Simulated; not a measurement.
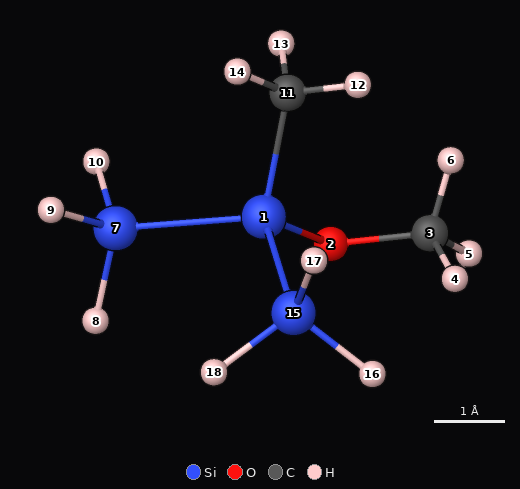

Fig. 1: The input geometry (ball-and-stick view, seen at a tilt; atoms are numbered from 1 in the order of the input).

Molecular dynamics of C₂H₁₂OSi₃ (part 1 of 2)

C₂H₁₂OSi₃, computed with RKS PBE-D4/STO-3G.

The run did not end well. One setting was made poor on purpose. It belongs to a series of runs on one base structure; here: dynamics from the start.

The program's output:
```
Engine: dft, aarch64-unknown-linux-gnu
Functional definition: PBE
  parameter kappa = 0.804
  parameter beta = 0.06672455060314922
  exchange = pbe_x(kappa = kappa, mu = beta*pi^2/3)
  correlation = pbe_c(beta = beta)
745 factors; integrals over basis functions are off by at most 1.3e-5 eV
mean field evaluation 1: about -27601.3933 eV, gradient 3.0e1 eV
mean field evaluation 2: about -27596.1011 eV, gradient 5.3e1 eV
mean field evaluation 4: about -27604.3055 eV, gradient 2.7e0 eV
mean field evaluation 8: about -27604.1906 eV, gradient 6.8e-2 eV
mean field -27604.19066052 eV, -1014.4352959816 hartree, gradient 2.8e-5 eV, S^2 0.000000; 0 other end points of the search recorded, 0 dependent functions left out
the calculation of the forces begins
reference -27604.19069102 eV, -1014.4352971024 hartree; 37, 37 occupied and 17, 17 virtual orbitals, 745 factors
md step     0: t =     0.00 fs  T =  2000.0 K  F+E_penalty+E_count = -27604.67309682 eV  E_kin = 4.136320 eV  conserved = -27600.53677685 eV  (23 SCF iters)
these checks for a lower state are left out or cut short: starts, cluster_reference, orbital_swaps, neighbouring_geometries, increment
745 factors; integrals over basis functions are off by at most 1.6e-5 eV
mean field evaluation 16: about -27596.6266 eV, gradient 1.3e1 eV
mean field -27597.31999398 eV, -1014.1828036434 hartree, gradient 2.1e-5 eV, S^2 0.000000; 0 other end points of the search recorded, 0 dependent functions left out
the calculation of the forces begins
reference -27597.32002403 eV, -1014.1828047478 hartree; 37, 37 occupied and 17, 17 virtual orbitals, 745 factors
md step     1: t =     4.00 fs  T =  5342.9 K  F+E_penalty+E_count = -27597.79367383 eV  E_kin = 11.050040 eV  conserved = -27586.74363379 eV  (30 SCF iters, 15 dispersion substeps)
these checks for a lower state are left out or cut short: starts, cluster_reference, orbital_swaps, neighbouring_geometries, increment
745 factors; integrals over basis functions are off by at most 1.7e-5 eV
mean field -27579.09819193 eV, -1013.5131647694 hartree, gradient 2.2e-5 eV, S^2 0.000000; 0 other end points of the search recorded, 0 dependent functions left out
the calculation of the forces begins
reference -27579.09822574 eV, -1013.5131660118 hartree; 37, 37 occupied and 17, 17 virtual orbitals, 745 factors
md step     2: t =     8.00 fs  T = 19640.8 K  F+E_penalty+E_count = -27579.65598344 eV  E_kin = 40.620341 eV  conserved = -27539.03564253 eV  (43 SCF iters, 39 dispersion substeps)
these checks for a lower state are left out or cut short: starts, cluster_reference, orbital_swaps, neighbouring_geometries, increment
736 factors; integrals over basis functions are off by at most 2.8e-5 eV
mean field evaluation 32: about -27562.6560 eV, gradient 3.2e1 eV
mean field -27566.50297348 eV, -1013.0502990284 hartree, gradient 1.3e-5 eV, S^2 0.000000; 0 other end points of the search recorded, 0 dependent functions left out
the calculation of the forces begins
reference -27566.50301422 eV, -1013.0503005256 hartree; 37, 37 occupied and 17, 17 virtual orbitals, 736 factors
md step     3: t =    12.00 fs  T = 22279.4 K  F+E_penalty+E_count = -27567.05570729 eV  E_kin = 46.077302 eV  conserved = -27520.97840518 eV  (92 SCF iters, 75 dispersion substeps)
these checks for a lower state are left out or cut short: starts, cluster_reference, orbital_swaps, neighbouring_geometries, increment
737 factors; integrals over basis functions are off by at most 2.8e-5 eV
mean field evaluation 64: about -27564.1873 eV, gradient 2.9e-2 eV
mean field -27564.18735571 eV, -1012.9652016452 hartree, gradient 1.5e-6 eV, S^2 0.000000; 0 other end points of the search recorded, 0 dependent functions left out
the calculation of the forces begins
reference -27564.18739846 eV, -1012.9652032160 hartree; 37, 37 occupied and 17, 17 virtual orbitals, 737 factors
md step     4: t =    16.00 fs  T = 27574.4 K  F+E_penalty+E_count = -27564.64963681 eV  E_kin = 57.028191 eV  conserved = -27507.62144563 eV  (205 SCF iters, 71 dispersion substeps)
these checks for a lower state are left out or cut short: starts, cluster_reference, orbital_swaps, neighbouring_geometries, increment
740 factors; integrals over basis functions are off by at most 2.8e-5 eV
mean field evaluation 96: about -27469.2973 eV, gradient 4.7e-2 eV
mean field evaluation 128: about -27469.3023 eV, gradient 7.8e-2 eV
mean field -27469.30237114 eV, -1009.4782427775 hartree, gradient 1.9e-8 eV, S^2 0.000000; 0 other end points of the search recorded, 0 dependent functions left out
the calculation of the forces begins
reference -27469.30242037 eV, -1009.4782445868 hartree; 37, 37 occupied and 17, 17 virtual orbitals, 740 factors
740 factors; integrals over basis functions are off by at most 2.8e-5 eV
mean field evaluation 160: about -27359.5102 eV, gradient 8.5e1 eV
mean field evaluation 192: about -27469.2999 eV, gradient 3.3e-2 eV
mean field evaluation 224: about -27458.2246 eV, gradient 4.1e1 eV
mean field evaluation 256: about -27469.2891 eV, gradient 1.4e-1 eV
mean field evaluation 288: about -27469.2972 eV, gradient 8.7e-2 eV
mean field evaluation 320: about -27469.2370 eV, gradient 2.5e0 eV
mean field evaluation 352: about -27469.2776 eV, gradient 1.8e0 eV
mean field evaluation 384: about -27469.2986 eV, gradient 2.8e-3 eV
mean field evaluation 416: about -27469.3003 eV, gradient 6.2e-3 eV
mean field evaluation 448: about -27469.2966 eV, gradient 1.7e-2 eV
mean field evaluation 480: about -27469.3005 eV, gradient 1.3e-3 eV
mean field evaluation 512: about -27469.2877 eV, gradient 9.8e-2 eV
mean field -27469.30237114 eV, -1009.4782427775 hartree, gradient 1.9e-8 eV, S^2 0.000000; 10 other end points of the search recorded, 0 dependent functions left out
the calculation of the forces begins
reference -27469.30242037 eV, -1009.4782445868 hartree; 37, 37 occupied and 17, 17 virtual orbitals, 740 factors
md step     5: t =    20.00 fs  T = 1409802.8 K  F+E_penalty+E_count = -27469.75383744 eV  E_kin = 2915.697691 eV  conserved = -24554.05614689 eV  (3440 SCF iters, 65 dispersion substeps)
these checks for a lower state are left out or cut short: starts, cluster_reference, orbital_swaps, neighbouring_geometries, increment
710 factors; integrals over basis functions are off by at most 3.1e-5 eV
mean field evaluation 544: about -27535.2579 eV, gradient 1.1e1 eV
mean field evaluation 576: about -27536.3651 eV, gradient 6.6e-3 eV
mean field evaluation 608: about -27536.3666 eV, gradient 2.1e-2 eV
mean field evaluation 640: about -27536.3666 eV, gradient 1.3e-4 eV
mean field evaluation 672: about -27536.3310 eV, gradient 1.6e0 eV
mean field evaluation 704: about -27536.3666 eV, gradient 6.8e-2 eV
mean field evaluation 736: about -27536.3666 eV, gradient 6.9e-5 eV
mean field evaluation 768: about -27536.3666 eV, gradient 4.7e-2 eV
mean field evaluation 800: about -27536.3666 eV, gradient 2.9e-5 eV
mean field evaluation 832: about -27536.3666 eV, gradient 2.9e-2 eV
mean field evaluation 864: about -27536.3445 eV, gradient 8.6e-1 eV
mean field evaluation 896: about -27536.3639 eV, gradient 3.9e-1 eV
mean field evaluation 928: about -27536.3645 eV, gradient 2.3e-1 eV
mean field evaluation 960: about -27536.3666 eV, gradient 2.3e-4 eV
mean field evaluation 992: about -27536.3666 eV, gradient 7.6e-5 eV
mean field evaluation 1024: about -27536.3666 eV, gradient 8.9e-5 eV
mean field evaluation 1056: about -27536.3663 eV, gradient 1.2e-1 eV
mean field evaluation 1088: about -27536.3666 eV, gradient 1.6e-2 eV
mean field evaluation 1120: about -27536.3666 eV, gradient 1.9e-5 eV
WARN: mean field -27536.36661459 eV, -1011.9428082665 hartree, gradient 7.2e-6 eV, S^2 0.000000; 1 other end points of the search recorded, 0 dependent functions left out; starts or descents were cut at the limit of passes or no minimum was shown, so a lower state may exist
the calculation of the forces begins
reference -27536.36669103 eV, -1011.9428110755 hartree; 37, 37 occupied and 17, 17 virtual orbitals, 710 factors
md step     6: t =    24.00 fs  T = 5668978.3 K  F+E_penalty+E_count = -27536.75789299 eV  E_kin = 11724.354044 eV  conserved = -15812.40384893 eV  (7087 SCF iters, 307 dispersion substeps)
these checks for a lower state are left out or cut short: starts, cluster_reference, orbital_swaps, neighbouring_geometries, increment
677 factors; integrals over basis functions are off by at most 4.7e-5 eV
mean field evaluation 1152: about -27531.8289 eV, gradient 1.6e0 eV
mean field evaluation 1184: about -27531.9791 eV, gradient 9.3e-4 eV
```

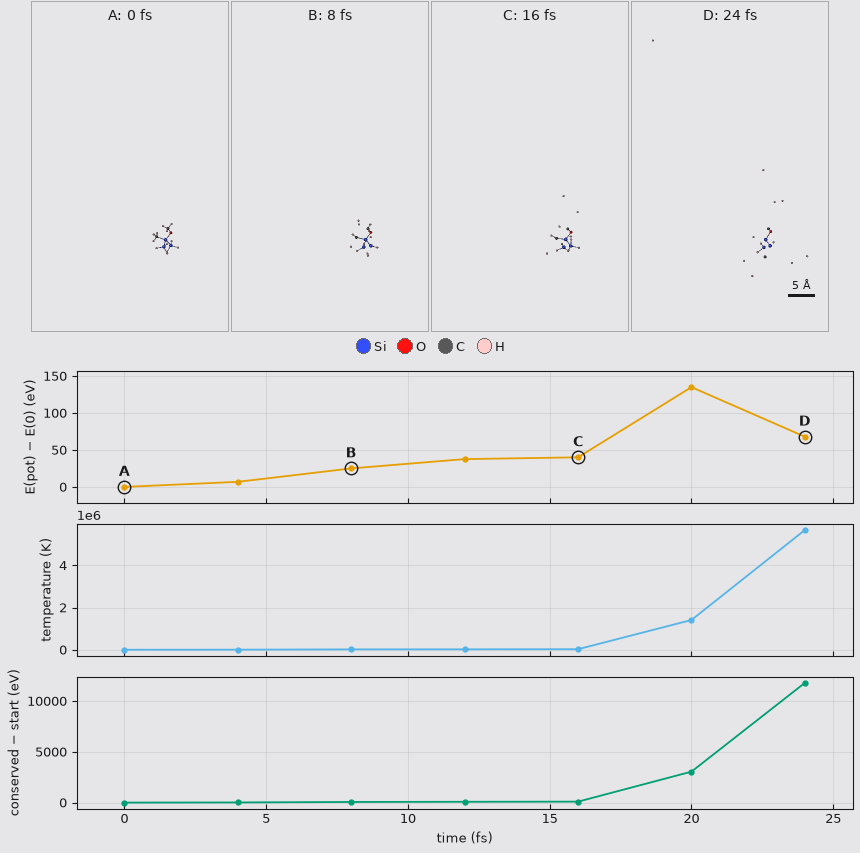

Fig. 2: Frames of the molecular dynamics (ball-and-stick, seen at an oblique angle) above the curves, on which the letters mark them. The trajectory kept here has 7 frames over 24 fs. The temperature starts at 2000 K, ranges from 2000 to 5668978 K and averages 1782159 K over the second half. The potential energy ends 67.915 eV above its first value. The conserved quantity stays within 12000 eV. After an unweighted best fit of the last frame on the first, the root-mean-square displacement is 13.81 Å, and H12 has moved furthest (51.52 Å).

Timing: the PBE-D4/STO-3G dynamics run behind this (18 atoms in its input) was stopped at its time limit after 14 min of wall time on one thread of Arm Neoverse V2, with a peak memory of 0.12 GiB. Launch command: `dft run input.yaml --threads 1 --pin off --max-ram 2048MiB --backend cpu --events-out ev --progress --plain --runs-dir out`. The host was shared, so the time is rough. The program was a development build.
